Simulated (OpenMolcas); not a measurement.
# A workflow on C2H5F3V (VEtF3)

We compute a series of 11 runs (ROHF/ANO-RCC-MB, CASSCF(3,7)/ANO-RCC-VDZ, CASPT2(3,7)/ANO-RCC-VDZ, PC-NEVPT2(3,7)/ANO-RCC-VDZ, MC-PDFT[tOPBE](3,7)/ANO-RCC-VDZ, SC-NEVPT2(3,7)/ANO-RCC-VDZ, CASPT2[IPEA 0.5](3,7)/ANO-RCC-VDZ) of C2H5F3V. 

The calculation is run with OpenMolcas 26.06.

## Step 1: The system as given

C2H5F3V: 11 atoms, total charge 0, spin state doublet. As SMILES, `C[CH2][V]([F])([F])[F]`. The shape comes from GFN2-xTB, which is rough for such elements, and wasn't checked as a minimum.

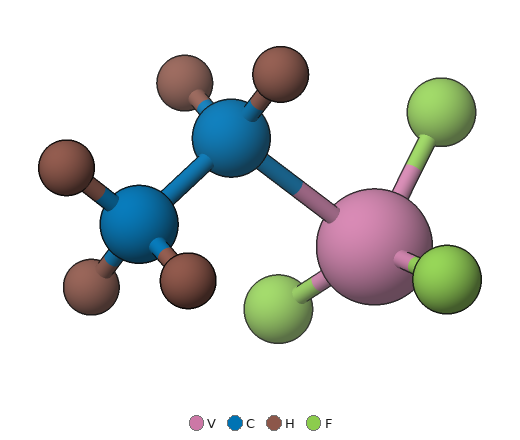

Viewed from a chosen angle; vanadium pink, carbon blue, hydrogen brown, fluorine green.

## Step 2: A single-point energy at ROHF/ANO-RCC-MB (DKH2) (run 1)

step1.input reads:

```
>>> EXPORT MOLCAS_PRINT=2

&gateway
  coord
  11
  bohr
  V     -0.39251501    -0.48412894    -3.09098723
  C     -0.51290946    -0.76439422     0.90026553
  C      0.95941395     1.37178999     2.08330967
  H      0.29232173    -2.61262196     1.37460568
  H     -2.51662387    -0.70226002     1.42145199
  H      0.86402058     1.23894224     4.14046553
  H      2.94789717     1.27669897     1.53358834
  H      0.16674943     3.19756778     1.52988448
  F      2.57688724    -1.07391246    -3.25303124
  F     -2.33791247     1.83949720    -3.20335034
  F     -2.04732928    -3.28717859    -3.43618350
  basis = ANO-RCC-MB
  group = NoSym

&seward

&scf
  uhf
  spin = 2
  prorbitals = 1 1

&rasscf
  fileorb = $Project.UnaOrb
  spin = 2
  nactel = 1 0 0
  inactive = 33
  ras2 = 1
  outorbitals = Canonical
  orblisting = Nothing
```

Run with:

```sh
export MOLCAS_MEM=1860
pymolcas step1.input > step1.log
```

Output (excerpt; [...] marks lines left out):

```text
--- Start Module: gateway ---
[...]
--- Stop Module: gateway /rc=_RC_ALL_IS_WELL_ ---
[...]
      Basis functions           48
[...]
--- Start Module: scf ---
[...]
       Convergence after  22 Iterations
[...]
::    Total SCF energy                              -1325.3325703787
[...]
      Total spin, S                                     0.7387848497
[...]
--- Stop Module: scf /rc=_RC_ALL_IS_WELL_ ---
[...]
--- Start Module: rasscf ---
[...]
      Number of active orbitals                  1
[...]
      Spin quantum number                      0.5
[...]
      Active orbitals                            1
[...]
      Number of CSFs                             1
[...]
      Number of root(s) required                 1
[...]
      Convergence after 13 iterations
[...]
      printout of CI-coefficients larger than  0.05 for root  1
      energy=   -1325.313858
      conf/sym  1     Coeff  Weight
             1  u   1.00000 1.00000
      Natural orbitals and occupation numbers for root  1
      sym 1:   1.000000
      ************************************************************************************************************************
      *                                                    Final results                                                     *
[...]
::    RASSCF root number  1 Total energy:  -1325.31385783
[...]
      Total electronic charge=   67.000000
      Total            charge=   -0.000000
[...]
      Dipole Moment (debye):
      Origin of the operator (angstrom)=   -0.1824   -0.2429   -1.1571
                   X=  9.7670E-01               Y=  1.6504E+00               Z= -1.4704E-01           Total=  1.9234E+00
      Quadrupole Moment (debye*angstrom):
[...]
--- Stop Module: rasscf /rc=_RC_ALL_IS_WELL_ ---
[...]
```

It took 11 s on 1 thread of INTEL XEON PLATINUM 8581C at 2.10GHz (Emerald Rapids), shared host; peak memory 0.41 GiB.

## Step 3: The vertical excitations at CASSCF(3,7)/ANO-RCC-VDZ (DKH2, RICD fitting, 5 states averaged) (run 2)

step2.inp reads:

```
* C2H5F3V CASSCF

&GATEWAY
 Coord
 11
 bohr
 V     -0.39251501    -0.48412894    -3.09098723
 C     -0.51290946    -0.76439422     0.90026553
 C      0.95941395     1.37178999     2.08330967
 H      0.29232173    -2.61262196     1.37460568
 H     -2.51662387    -0.70226002     1.42145199
 H      0.86402058     1.23894224     4.14046553
 H      2.94789717     1.27669897     1.53358834
 H      0.16674943     3.19756778     1.52988448
 F      2.57688724    -1.07391246    -3.25303124
 F     -2.33791247     1.83949720    -3.20335034
 F     -2.04732928    -3.28717859    -3.43618350
 Basis = ANO-RCC-MB
 Group = NoSym

&SEWARD

&RASSCF
 FileOrb = $CurrDir/step1.RasOrb
 Spin = 2
 Nactel = 3 0 0
 Inactive = 32
 Ras2 = 7
 CIRoot = 5 5 1
 OrbListing = Nothing
>>> COPY $Project.RunFile RUNFIL1
>>> COPY $Project.RasOrb INPORB

&GATEWAY
 Coord
 11
 bohr
 V     -0.39251501    -0.48412894    -3.09098723
 C     -0.51290946    -0.76439422     0.90026553
 C      0.95941395     1.37178999     2.08330967
 H      0.29232173    -2.61262196     1.37460568
 H     -2.51662387    -0.70226002     1.42145199
 H      0.86402058     1.23894224     4.14046553
 H      2.94789717     1.27669897     1.53358834
 H      0.16674943     3.19756778     1.52988448
 F      2.57688724    -1.07391246    -3.25303124
 F     -2.33791247     1.83949720    -3.20335034
 F     -2.04732928    -3.28717859    -3.43618350
 Basis = ANO-RCC-VDZ
 Group = NoSym
 RICD

&SEWARD
>>> COPY $Project.RunFile RUNFIL2

&EXPBAS

&RASSCF
 FileOrb = $Project.ExpOrb
 Spin = 2
 Nactel = 3 0 0
 Inactive = 32
 Ras2 = 7
 CIRoot = 5 5 1
 OrbListing = Nothing
```

Run with:

```sh
export MOLCAS_MEM=1860
pymolcas step2.inp > step2.log
```

Output:

```text
--- Start Module: gateway ---

                                              &GATEWAY

                       available to each process: 1.9 GB of memory, 1 thread

++    Symmetry information:
      ---------------------

                    Character Table for C1

                             E
                    a        1  x, y, xy, Rz, z, xz, Ry, yz, Rx, I
--

++    Basis set information:
      ----------------------

      Basis set label: V.ANO-RCC...4S3P1D.

      Electronic valence basis set:
      ------------------
      Associated Effective Charge  23.000000 au
      Associated Actual Charge     23.000000 au
      Nuclear Model: Point charge

      Shell  nPrim  nBasis  Cartesian Spherical Contaminant
         s      21       4        X
         p      15       3        X
         d      10       1                 X

      Basis set label: C.ANO-RCC...2S1P.

      Electronic valence basis set:
      ------------------
      Associated Effective Charge   6.000000 au
      Associated Actual Charge      6.000000 au
      Nuclear Model: Point charge

      Shell  nPrim  nBasis  Cartesian Spherical Contaminant
         s      14       2        X
         p       9       1        X

      Basis set label: H.ANO-RCC...1S.

      Electronic valence basis set:
      ------------------
      Associated Effective Charge   1.000000 au
      Associated Actual Charge      1.000000 au
      Nuclear Model: Point charge

      Shell  nPrim  nBasis  Cartesian Spherical Contaminant
         s       8       1        X

      Basis set label: F.ANO-RCC...2S1P.

      Electronic valence basis set:
      ------------------
      Associated Effective Charge   9.000000 au
      Associated Actual Charge      9.000000 au
      Nuclear Model: Point charge

      Shell  nPrim  nBasis  Cartesian Spherical Contaminant
         s      14       2        X
         p       9       1        X
--

++    Molecular structure info:
      -------------------------

                    ************************************************
                    **** Cartesian Coordinates / bohr, angstrom ****
                    ************************************************

     Center  Label                x              y              z                     x              y              z
        1      V1              -0.392515      -0.484129      -3.090987             -0.207710      -0.256190      -1.635680
        2      C2              -0.512909      -0.764394       0.900266             -0.271420      -0.404500       0.476400
        3      C3               0.959414       1.371790       2.083310              0.507700       0.725920       1.102440
[... 7 lines of this table left out ...]
       11      F11             -2.047329      -3.287179      -3.436183             -1.083400      -1.739500      -1.818350

                    ***************************************
                    *    InterNuclear Distances / bohr    *
                    ***************************************

               1 V1            2 C2            3 C3            4 H4            5 H5            6 H6
    1 V1       0.000000
    2 C2       4.002892        0.000000
    3 C3       5.660874        2.851423        0.000000
    4 H4       4.994097        2.071073        4.101562        0.000000
[... 6 lines of this table left out ...]
   11 F11      3.273325        5.246301        7.823765        5.391909        5.522560        9.293403

               7 H7            8 H8            9 F9           10 F10          11 F11
    7 H7       0.000000
    8 H8       3.380020        0.000000
    9 F9       5.345535        6.850591        0.000000
   10 F10      7.120050        5.524599        5.713640        0.000000
   11 F11      8.395231        8.462618        5.129861        5.140180        0.000000

                    *******************************************
                    *    InterNuclear Distances / angstrom    *
                    *******************************************

               1 V1            2 C2            3 C3            4 H4            5 H5            6 H6
    1 V1       0.000000
    2 C2       2.118239        0.000000
    3 C3       2.995606        1.508908        0.000000
    4 H4       2.642762        1.095964        2.170453        0.000000
[... 6 lines of this table left out ...]
   11 F11      1.732169        2.776223        4.140158        2.853276        2.922413        4.917857

               7 H7            8 H8            9 F9           10 F10          11 F11
    7 H7       0.000000
    8 H8       1.788629        0.000000
    9 F9       2.828736        3.625176        0.000000
   10 F10      3.767768        2.923492        3.023528        0.000000
   11 F11      4.442565        4.478225        2.714605        2.720066        0.000000

                    **************************************
                    *    Valence Bond Angles / degree    *
                    **************************************
                          Atom centers                 Phi
                      3 C3       2 C2       4 H4       111.89
                      3 C3       2 C2       5 H5       111.88
                      4 H4       2 C2       5 H5       110.20
                      2 C2       3 C3       6 H6       109.97
                      2 C2       3 C3       7 H7       110.62
                      2 C2       3 C3       8 H8       110.66
                      6 H6       3 C3       7 H7       107.87
                      6 H6       3 C3       8 H8       107.83
                      7 H7       3 C3       8 H8       109.80

[... 113 lines left out ...]
      weights                                0.200 0.200 0.200 0.200 0.200
[... 38 lines left out ...]
      Convergence after 59 iterations
[... 10 lines left out ...]
      printout of CI-coefficients larger than  0.05 for root  1
[... 1 line left out ...]
      conf/sym  1111111     Coeff  Weight
[... 7 lines left out ...]
      energy=   -1325.336972
[... 7 lines left out ...]
      printout of CI-coefficients larger than  0.05 for root  3
[... 1 line left out ...]
      conf/sym  1111111     Coeff  Weight
[... 7 lines left out ...]
      energy=   -1325.285918
[... 7 lines left out ...]
      printout of CI-coefficients larger than  0.05 for root  5
[... 1 line left out ...]
      conf/sym  1111111     Coeff  Weight
[... 11 lines left out ...]
      Natural orbitals and occupation numbers for root  2
[... 5 lines left out ...]
      Natural orbitals and occupation numbers for root  4
[... 6 lines left out ...]
      *                                                    Final results                                                     *
[... 6 lines left out ...]
      RASSCF energy for state  5                  -1325.27024427
[... 12 lines left out ...]
::    RASSCF root number  1 Total energy:  -1325.36394107
[... 1 line left out ...]
::    RASSCF root number  3 Total energy:  -1325.28986059
[... 1 line left out ...]
::    RASSCF root number  5 Total energy:  -1325.27024427
[... 29 lines left out ...]
      Dipole Moment (debye):
[... 112 lines left out ...]
      Dipole Moment (debye):
[... 112 lines left out ...]
      Dipole Moment (debye):
[... 112 lines left out ...]
      Dipole Moment (debye):
[... 112 lines left out ...]
      Dipole Moment (debye):
[... 86 lines left out ...]
      Natural orbitals for root   2 are written to the RASORB.2 file
[... 1 line left out ...]
      Natural orbitals for root   4 are written to the RASORB.4 file
[... 1 line left out ...]
      Spin density orbitals for root   1 are written to the SPDORB.1 file
[... 1 line left out ...]
      Spin density orbitals for root   3 are written to the SPDORB.3 file
[... 1 line left out ...]
      Spin density orbitals for root   5 are written to the SPDORB.5 file
[... 280 lines left out ...]
      weights                                0.200 0.200 0.200 0.200 0.200
[... 38 lines left out ...]
      Convergence after 19 iterations
[... 10 lines left out ...]
      printout of CI-coefficients larger than  0.05 for root  1
[... 1 line left out ...]
      conf/sym  1111111     Coeff  Weight
[... 7 lines left out ...]
      energy=   -1325.516262
[... 7 lines left out ...]
      printout of CI-coefficients larger than  0.05 for root  3
[... 1 line left out ...]
      conf/sym  1111111     Coeff  Weight
[... 7 lines left out ...]
      energy=   -1325.478699
[... 7 lines left out ...]
      printout of CI-coefficients larger than  0.05 for root  5
[... 1 line left out ...]
      conf/sym  1111111     Coeff  Weight
[... 9 lines left out ...]
      Natural orbitals and occupation numbers for root  2
[... 5 lines left out ...]
      Natural orbitals and occupation numbers for root  4
[... 6 lines left out ...]
      *                                                    Final results                                                     *
[... 6 lines left out ...]
      RASSCF energy for state  5                  -1325.45858323
[... 12 lines left out ...]
::    RASSCF root number  1 Total energy:  -1325.53762818
[... 1 line left out ...]
::    RASSCF root number  3 Total energy:  -1325.48370767
[... 1 line left out ...]
::    RASSCF root number  5 Total energy:  -1325.45858323
[... 29 lines left out ...]
      Dipole Moment (debye):
[... 114 lines left out ...]
      Dipole Moment (debye):
[... 114 lines left out ...]
      Dipole Moment (debye):
[... 114 lines left out ...]
      Dipole Moment (debye):
[... 64 lines left out ...]
      NBO located      1.000 non-bonded electrons on atom V1
      NBO located      1.000 non-bonded electrons on atom V1
      NBO located      1.000 non-bonded electrons on atom V1
      NBO located      1.000 non-bonded electrons on atom C2
      NBO located      1.000 non-bonded electrons on atom C3
      NBO located      1.000 non-bonded electrons on atom F9
      NBO located      1.018 non-bonded electrons on atom F9
      NBO located      0.979 non-bonded electrons on atom F9
      NBO located      0.972 non-bonded electrons on atom F9
      NBO located      1.000 non-bonded electrons on atom F10
      NBO located      1.019 non-bonded electrons on atom F10
      NBO located      0.975 non-bonded electrons on atom F10
      NBO located      0.972 non-bonded electrons on atom F10
      NBO located      0.982 non-bonded electrons on atom F11
      NBO located      1.000 non-bonded electrons on atom F11
      NBO located      0.998 non-bonded electrons on atom F11
      The remaining   13.764 electrons are to be considered as diffuse
--

--

      Von Neumann Entropy (Root   5) =  1.18092

      Mulliken population analysis for root number:  5
      -----------------------------------------------

++    Molecular charges:
      ------------------

      Mulliken charges per centre
      ---------------------------

                V1      C2      C3      H4      H5      H6      H7      H8      F9      F10     F11
      Total   21.3185  6.2612  6.2743  0.8099  0.8108  0.8874  0.8528  0.8564  9.6193  9.6188  9.6905

      N-E      1.6815 -0.2612 -0.2743  0.1901  0.1892  0.1126  0.1472  0.1436 -0.6193 -0.6188 -0.6905

      Total electronic charge=   67.000000

      Total            charge=   -0.000000
--

      Expectation values of various properties for root number:  5
      -----------------------------------------------------------

++    Molecular properties:
      ---------------------

      Charge (e):
                      =   -0.0000
      Dipole Moment (debye):
      Origin of the operator (angstrom)=   -0.1824   -0.2429   -1.1571
                   X=  1.2587E+00               Y=  2.0275E+00               Z=  2.5253E+00           Total=  3.4745E+00
      Quadrupole Moment (debye*angstrom):
      Origin of the operator (angstrom)=   -0.1824   -0.2429   -1.1571
                  XX= -5.4303E+01              XY=  7.4716E-01              XZ= -7.5537E-01              YY= -5.3508E+01
                  YZ= -1.6859E+00              ZZ= -3.7625E+01
      In traceless form (debye*angstrom)
                  XX= -8.7360E+00              XY=  1.1207E+00              XZ= -1.1331E+00              YY= -7.5445E+00
                  YZ= -2.5289E+00              ZZ=  1.6281E+01
--

      Mulliken spin population analysis for root number:  5
      ---------------------------------------------------

++    Molecular charges:
      ------------------

      Mulliken spin population per centre
      ---------------------------

                V1      C2      C3      H4      H5      H6      H7      H8      F9      F10     F11
      Total    0.8988 -0.0067 -0.0009 -0.0003 -0.0003  0.0013 -0.0005 -0.0006  0.0271  0.0269  0.0552

      Total electronic spin=    1.000000
--

      LoProp population analysis for root number:  5
      -----------------------------------------------

++    LoProp analysis:
      ----------------

++    Static properties:
      ------------------

      LoProp Charges per center

                   V1       C2       C3       H4       H5       H6       H7       H8       F9       F10
      Nuclear     23.0000   6.0000   6.0000   1.0000   1.0000   1.0000   1.0000   1.0000   9.0000   9.0000
      Electronic -21.1838  -6.2581  -6.2974  -0.8654  -0.8661  -0.8769  -0.8841  -0.8873  -9.5881  -9.5884

      Total        1.8162  -0.2581  -0.2974   0.1346   0.1339   0.1231   0.1159   0.1127  -0.5881  -0.5884

                   F11
      Nuclear      9.0000
      Electronic  -9.7044

      Total       -0.7044
--

      Natural Bond Order analysis for root number:  5

++    Natural Bond Order analysis
      ---------------------------
      Based on LoProp computed density
      -------------------------------------------------------------------------------------
      Atom A       Atom B       Bond Order
      -------------------------------------------------------------------------------------
      NBO located      0.928 non-bonded electrons on atom V1
      NBO located      0.964 non-bonded electrons on atom V1
      NBO located      0.975 non-bonded electrons on atom V1
      NBO located      0.996 non-bonded electrons on atom V1
      NBO located      0.997 non-bonded electrons on atom V1
      NBO located      1.000 non-bonded electrons on atom V1
      NBO located      1.000 non-bonded electrons on atom V1
      NBO located      1.000 non-bonded electrons on atom V1
      NBO located      1.000 non-bonded electrons on atom V1
      NBO located      1.000 non-bonded electrons on atom C2
      NBO located      1.000 non-bonded electrons on atom C3
      NBO located      1.014 non-bonded electrons on atom F9
      NBO located      1.000 non-bonded electrons on atom F9
      NBO located      0.972 non-bonded electrons on atom F9
      NBO located      0.986 non-bonded electrons on atom F9
      NBO located      1.000 non-bonded electrons on atom F10
      NBO located      1.016 non-bonded electrons on atom F10
      NBO located      0.973 non-bonded electrons on atom F10
      NBO located      0.976 non-bonded electrons on atom F10
      NBO located      0.912 non-bonded electrons on atom F11
      NBO located      1.000 non-bonded electrons on atom F11
      NBO located      1.010 non-bonded electrons on atom F11
      NBO located      0.980 non-bonded electrons on atom F11
      NBO located      0.975 non-bonded electrons on atom F11
      The remaining   11.874 electrons are to be considered as diffuse
--

--

      Average orbitals are written to the RASORB file
      Natural orbitals for root   1 are written to the RASORB.1 file
      Natural orbitals for root   2 are written to the RASORB.2 file
      Natural orbitals for root   3 are written to the RASORB.3 file
      Natural orbitals for root   4 are written to the RASORB.4 file
      Natural orbitals for root   5 are written to the RASORB.5 file
      Spin density orbitals for root   1 are written to the SPDORB.1 file
      Spin density orbitals for root   2 are written to the SPDORB.2 file
      Spin density orbitals for root   3 are written to the SPDORB.3 file
      Spin density orbitals for root   4 are written to the SPDORB.4 file
      Spin density orbitals for root   5 are written to the SPDORB.5 file

--- Stop Module: rasscf /rc=_RC_ALL_IS_WELL_ ---
           step2.RasOrb.2 step2.RasOrb.1 step2.RasOrb.4 step2.RasOrb.3 step2.RasOrb step2.RasOrb.5 step2.rasscf.h5 step2.SpdOrb.2 step2.SpdOrb.4 step2.SpdOrb.1 step2.SpdOrb.3
           step2.SpdOrb.5 xmldump
--- Module rasscf spent 5 seconds ---

.##################.
.# Happy landing! #.
.##################.

    Timing: Wall=22.67 User=20.65 System=1.95
```

Run time: 23 s. Hardware: 1 thread of INTEL XEON PLATINUM 8581C at 2.10GHz (Emerald Rapids), shared host; peak memory 0.41 GiB.

The roots found:

```csv
excited state,energy (eV)
1,0.581
2,1.467
3,1.604
4,2.151
```

Runs 3 to 7 aren't shown in full; the table further down has their settings and results.

[end of part 1 of 2]
